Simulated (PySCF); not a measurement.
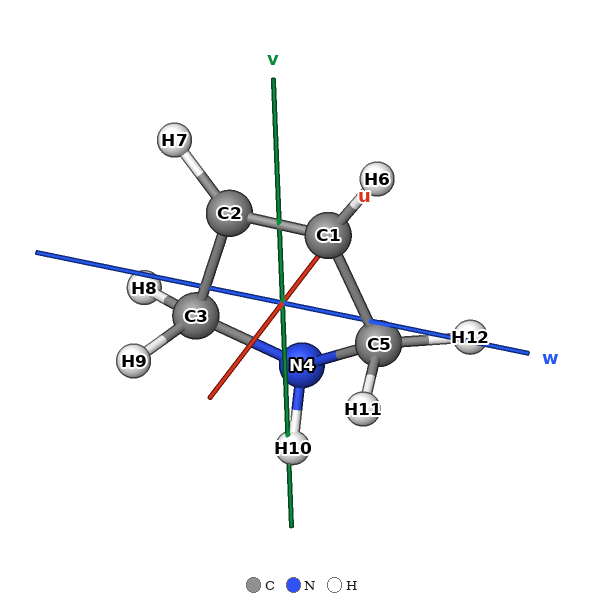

The lines u, v and w are the principal axes of the static dipole polarisability. Geometry: a frame of a GFN2-xTB molecular-dynamics simulation, not a minimum. Computed with PBE0/def2-SVPD (PySCF 2.14.0).

Along which axis is the molecule most polarisable, and along which least?

Answer. Most along w (nearly parallel to the C1–C2 bond), least along u.

Give the three principal values.

Answer. u 44.8, v 55.2, w 65.8 bohr³; mean 55.3, anisotropy 18.2 bohr³.

The TDDFT PBE0/def2-SVPD run behind this (12 atoms in its input) needed 8.8 s of wall time on one thread of Arm Neoverse V2, with a peak memory of 0.66 GiB. The host was shared with other jobs, which can slow a run.
